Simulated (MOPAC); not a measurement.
# One shape, several levels: [B2N2H7]− (SMILES BN[BH2-]N)

We compute a comparison of 3 runs (PM6, PM6-D3H4, PM7) of [B2N2H7]−. 

The results are computed with MOPAC 23.2.5.

5 further runs of the same task are left out: 2 that didn't finish, 3 set aside as unsound or not needed.

## Step 1: The molecule

[B2N2H7]−: 11 atoms, total charge -1, spin state singlet. SMILES: `BN[BH2-]N`. Geometry: relaxed at GFN2-xTB. This is one conformer, not always the lowest.

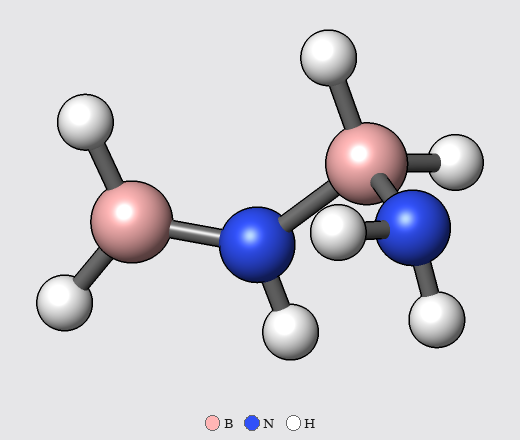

The structure, seen from a chosen angle (boron pink, nitrogen blue, hydrogen white).

## Step 2: Energy and forces at PM6 (run 1)

mol.mop reads:

```
PM6 GRADIENTS DISP CHARGE=-1 1SCF BONDS AUX(PRECISION=9) THREADS=1


B     -0.979710 +1     1.555220 +1     0.061050 +1
N      0.087510 +1     0.714510 +1     0.146320 +1
B      0.241140 +1    -0.786240 +1     0.571090 +1
N      0.712460 +1    -1.626900 +1    -0.650440 +1
H     -0.845360 +1     2.681550 +1    -0.343300 +1
H     -2.066230 +1     1.205010 +1     0.380920 +1
H      0.987330 +1     1.078890 +1    -0.143850 +1
H      1.107770 +1    -0.842480 +1     1.436810 +1
H     -0.819360 +1    -1.212750 +1     0.965910 +1
H      1.559760 +1    -1.215120 +1    -1.037700 +1
H      0.014680 +1    -1.551690 +1    -1.386810 +1
```

Run with:

```bash
$ mopac mol.mop
```

mol.out:

```text
MOPAC v23.2.5
PM6 CALCULATION RESULTS
[...]
           Empirical Formula: H7 N2 B2  =    11 atoms
      MOLECULAR POINT GROUP   :   C1
[...]
     SCF FIELD WAS ACHIEVED
[...]
                              SUM =        -69.30644 KCAL/MOL = FINAL HEAT OF FORMATION
          TOTAL ENERGY            =       -568.07363 EV
          ELECTRONIC ENERGY       =      -1902.23948 EV
          CORE-CORE REPULSION     =       1334.16585 EV
          COSMO AREA              =        111.12 SQUARE ANGSTROMS
          COSMO VOLUME            =         94.65 CUBIC ANGSTROMS
          GRADIENT NORM           =         30.73235          =       9.26615 PER ATOM
          IONIZATION POTENTIAL    =          4.232900 EV
          HOMO LUMO ENERGIES (EV) =         -4.233  5.978
          NO. OF FILLED LEVELS    =         12
          MOLECULAR WEIGHT        =         56.6887         POINT GROUP:  C1
[...]
                             CARTESIAN COORDINATES
   1    B       -0.979710000     1.555220000     0.061050000
   2    N        0.087510000     0.714510000     0.146320000
   3    B        0.241140000    -0.786240000     0.571090000
   4    N        0.712460000    -1.626900000    -0.650440000
   5    H       -0.845360000     2.681550000    -0.343300000
   6    H       -2.066230000     1.205010000     0.380920000
   7    H        0.987330000     1.078890000    -0.143850000
   8    H        1.107770000    -0.842480000     1.436810000
   9    H       -0.819360000    -1.212750000     0.965910000
  10    H        1.559760000    -1.215120000    -1.037700000
  11    H        0.014680000    -1.551690000    -1.386810000
           Empirical Formula: H7 N2 B2  =    11 atoms
[...]
              NET ATOMIC CHARGES AND DIPOLE CONTRIBUTIONS
  ATOM NO.   TYPE          CHARGE      No. of ELECS.   s-Pop       p-Pop
    1          B          -0.528954        3.5290     1.12098     2.40798
    2          N          -0.161477        5.1615     1.46577     3.69571
    3          B          -0.588477        3.5885     1.07216     2.51632
    4          N          -0.538857        5.5389     1.61671     3.92215
    5          H           0.061033        0.9390     0.93897
    6          H           0.092961        0.9070     0.90704
    7          H           0.177287        0.8227     0.82271
    8          H           0.070316        0.9297     0.92968
    9          H           0.088081        0.9119     0.91192
   10          H           0.157693        0.8423     0.84231
   11          H           0.170394        0.8296     0.82961
 DIPOLE           X         Y         Z       TOTAL
 POINT-CHG.     1.055     0.816    -1.310     1.869
 HYBRID         0.517     1.186    -1.040     1.660
 SUM            1.572     2.002    -2.349     3.464
[...]
 * JOB ENDED NORMALLY *
[...]
```

Wall time 0.04 s (1 thread of AMD EPYC 9R45 (Zen 5), shared host).

## Step 3: Energy and gradient at PM6-D3H4 (run 2)

b2h7n2.mop reads:

```
PM6-D3H4 CHARGE=-1 DISP GRADIENTS 1SCF BONDS THREADS=1 AUX(PRECISION=6)
job B2H7N2

B -0.979710 1 1.555220 1 0.061050 1
N 0.087510 1 0.714510 1 0.146320 1
B 0.241140 1 -0.786240 1 0.571090 1
N 0.712460 1 -1.626900 1 -0.650440 1
H -0.845360 1 2.681550 1 -0.343300 1
H -2.066230 1 1.205010 1 0.380920 1
H 0.987330 1 1.078890 1 -0.143850 1
H 1.107770 1 -0.842480 1 1.436810 1
H -0.819360 1 -1.212750 1 0.965910 1
H 1.559760 1 -1.215120 1 -1.037700 1
H 0.014680 1 -1.551690 1 -1.386810 1
```

Run with:

```bash
$ mopac b2h7n2.mop
```

b2h7n2.out:

```text
MOPAC v23.2.5
PM6-D3H4 CALCULATION RESULTS
[...]
           Empirical Formula: H7 N2 B2  =    11 atoms
      MOLECULAR POINT GROUP   :   C1
[...]
     SCF FIELD WAS ACHIEVED
[...]
                              SUM =        -65.02025 KCAL/MOL = FINAL HEAT OF FORMATION
          TOTAL ENERGY            =       -568.07363 EV
          ELECTRONIC ENERGY       =      -1902.23948 EV
          CORE-CORE REPULSION     =       1334.16585 EV
          COSMO AREA              =        111.12 SQUARE ANGSTROMS
          COSMO VOLUME            =         94.65 CUBIC ANGSTROMS
          GRADIENT NORM           =         30.25247          =       9.12146 PER ATOM
          IONIZATION POTENTIAL    =          4.232900 EV
          HOMO LUMO ENERGIES (EV) =         -4.233  5.978
          NO. OF FILLED LEVELS    =         12
          MOLECULAR WEIGHT        =         56.6887         POINT GROUP:  C1
[...]
                             CARTESIAN COORDINATES
   1    B       -0.979710000     1.555220000     0.061050000
   2    N        0.087510000     0.714510000     0.146320000
   3    B        0.241140000    -0.786240000     0.571090000
   4    N        0.712460000    -1.626900000    -0.650440000
   5    H       -0.845360000     2.681550000    -0.343300000
   6    H       -2.066230000     1.205010000     0.380920000
   7    H        0.987330000     1.078890000    -0.143850000
   8    H        1.107770000    -0.842480000     1.436810000
   9    H       -0.819360000    -1.212750000     0.965910000
  10    H        1.559760000    -1.215120000    -1.037700000
  11    H        0.014680000    -1.551690000    -1.386810000
           Empirical Formula: H7 N2 B2  =    11 atoms
[...]
              NET ATOMIC CHARGES AND DIPOLE CONTRIBUTIONS
  ATOM NO.   TYPE          CHARGE      No. of ELECS.   s-Pop       p-Pop
    1          B          -0.528954        3.5290     1.12098     2.40798
    2          N          -0.161477        5.1615     1.46577     3.69571
    3          B          -0.588477        3.5885     1.07216     2.51632
    4          N          -0.538857        5.5389     1.61671     3.92215
    5          H           0.061033        0.9390     0.93897
    6          H           0.092961        0.9070     0.90704
    7          H           0.177287        0.8227     0.82271
    8          H           0.070316        0.9297     0.92968
    9          H           0.088081        0.9119     0.91192
   10          H           0.157693        0.8423     0.84231
   11          H           0.170394        0.8296     0.82961
 DIPOLE           X         Y         Z       TOTAL
 POINT-CHG.     1.055     0.816    -1.310     1.869
 HYBRID         0.517     1.186    -1.040     1.660
 SUM            1.572     2.002    -2.349     3.464
[...]
 * JOB ENDED NORMALLY *
[...]
```

It took 0.04 s on 1 thread of AMD EPYC 9R45 (Zen 5), shared host.

## Step 4: Energy and gradient at PM7 (run 3)

input.mop reads:

```
PM7 CHARGE=-1 GRADIENTS DISP 1SCF BONDS AUX(PRECISION=6) T=10M THREADS=1
B2H7N2

B     -0.979710 +1     1.555220 +1     0.061050 +1
N      0.087510 +1     0.714510 +1     0.146320 +1
B      0.241140 +1    -0.786240 +1     0.571090 +1
N      0.712460 +1    -1.626900 +1    -0.650440 +1
H     -0.845360 +1     2.681550 +1    -0.343300 +1
H     -2.066230 +1     1.205010 +1     0.380920 +1
H      0.987330 +1     1.078890 +1    -0.143850 +1
H      1.107770 +1    -0.842480 +1     1.436810 +1
H     -0.819360 +1    -1.212750 +1     0.965910 +1
H      1.559760 +1    -1.215120 +1    -1.037700 +1
H      0.014680 +1    -1.551690 +1    -1.386810 +1
```

Run with:

```bash
$ mopac input.mop
```

input.out:

```text
MOPAC v23.2.5
PM7 CALCULATION RESULTS
[...]
           Empirical Formula: H7 N2 B2  =    11 atoms
      MOLECULAR POINT GROUP   :   C1
[...]
     SCF FIELD WAS ACHIEVED
[...]
                              SUM =        -81.73081 KCAL/MOL = FINAL HEAT OF FORMATION
          TOTAL ENERGY            =       -583.43367 EV
          ELECTRONIC ENERGY       =      -1874.34907 EV
          CORE-CORE REPULSION     =       1290.91540 EV
          COSMO AREA              =        111.12 SQUARE ANGSTROMS
          COSMO VOLUME            =         94.65 CUBIC ANGSTROMS
          GRADIENT NORM           =         50.13742          =       15.11700 PER ATOM
          IONIZATION POTENTIAL    =          4.534851 EV
          HOMO LUMO ENERGIES (EV) =         -4.535  4.718
          NO. OF FILLED LEVELS    =         12
          MOLECULAR WEIGHT        =         56.6887         POINT GROUP:  C1
[...]
                             CARTESIAN COORDINATES
   1    B       -0.979710000     1.555220000     0.061050000
   2    N        0.087510000     0.714510000     0.146320000
   3    B        0.241140000    -0.786240000     0.571090000
   4    N        0.712460000    -1.626900000    -0.650440000
   5    H       -0.845360000     2.681550000    -0.343300000
   6    H       -2.066230000     1.205010000     0.380920000
   7    H        0.987330000     1.078890000    -0.143850000
   8    H        1.107770000    -0.842480000     1.436810000
   9    H       -0.819360000    -1.212750000     0.965910000
  10    H        1.559760000    -1.215120000    -1.037700000
  11    H        0.014680000    -1.551690000    -1.386810000
           Empirical Formula: H7 N2 B2  =    11 atoms
[...]
              NET ATOMIC CHARGES AND DIPOLE CONTRIBUTIONS
  ATOM NO.   TYPE          CHARGE      No. of ELECS.   s-Pop       p-Pop
    1          B          -0.360906        3.3609     0.67681     2.68409
    2          N          -0.337111        5.3371     1.55849     3.77862
    3          B          -0.448950        3.4489     0.62718     2.82177
    4          N          -0.692776        5.6928     1.66521     4.02756
    5          H           0.008704        0.9913     0.99130
    6          H           0.042582        0.9574     0.95742
    7          H           0.213544        0.7865     0.78646
    8          H           0.071945        0.9281     0.92806
    9          H           0.093719        0.9063     0.90628
   10          H           0.198751        0.8012     0.80125
   11          H           0.210498        0.7895     0.78950
 DIPOLE           X         Y         Z       TOTAL
 POINT-CHG.     1.006     0.789    -0.986     1.614
 HYBRID         0.699     1.010    -1.054     1.618
 SUM            1.705     1.799    -2.039     3.210
[...]
 * JOB ENDED NORMALLY *
[...]
```

Wall time 0.04 s (1 thread of AMD EPYC 9R45 (Zen 5), shared host).

## Step 5: The series

```csv
run,level,heat of formation (kcal/mol),HOMO energy (eV),LUMO energy (eV),HOMO–LUMO gap (eV),wall time
1,PM6,-69.31,-4.23,5.98,10.21,0.04 s
2,PM6-D3H4,-65.02,-4.23,5.98,10.21,0.04 s
3,PM7,-81.73,-4.54,4.72,9.25,0.04 s
```

## Step 6: Outcome

| quantity | value |
| --- | --- |
| run 3: total energy | -21.44079 Eh |
| run 3: HOMO energy | -4.54 eV |
| run 3: LUMO energy | 4.72 eV |
| run 3: HOMO–LUMO gap | 9.25 eV |
| run 3: dispersion energy | -2.14 kJ/mol |
| run 3: heat of formation at this unrelaxed shape | -81.7 kcal/mol |
| run 3: largest force on an atom | 1.021 eV/Å |

The HOMO–LUMO gap runs from 9.25 eV (PM7) to 10.21 eV (PM6). The empty levels of an anion lie above zero and hang on the basis. Force-field and semi-empirical energies have zeros of their own, so their totals don't compare. All runs together took 0.12 s, the longest 0.04 s.
